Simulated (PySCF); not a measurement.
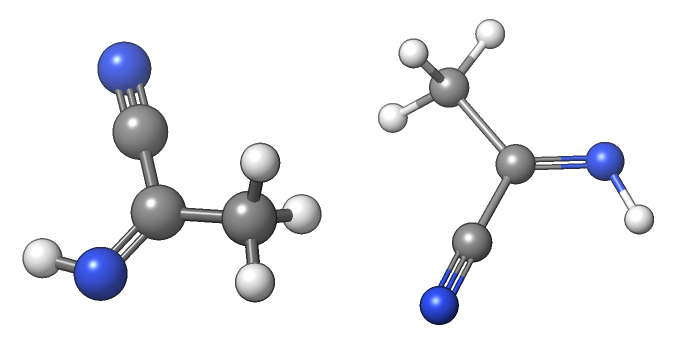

Both panels show the same species. Colours: carbon grey, nitrogen blue, hydrogen white.

Computed geometry: PBE0-D3(BJ)/def2-SVP optimisation. No frequency run is at hand to confirm it as a minimum.

### Count the atoms of each element.

C3H4N2, 9 atoms: 3 carbon, 4 hydrogen and 2 nitrogen.

### Write the SMILES.

[H]/N=C(/C)C#N

Timing: the PBE0-D3(BJ)/def2-SVP geometry optimisation behind this (9 atoms in its input) took 10 s of wall time on one thread of Arm Neoverse V2, with a peak memory of 0.38 GiB. The host was shared, so the time is rough.
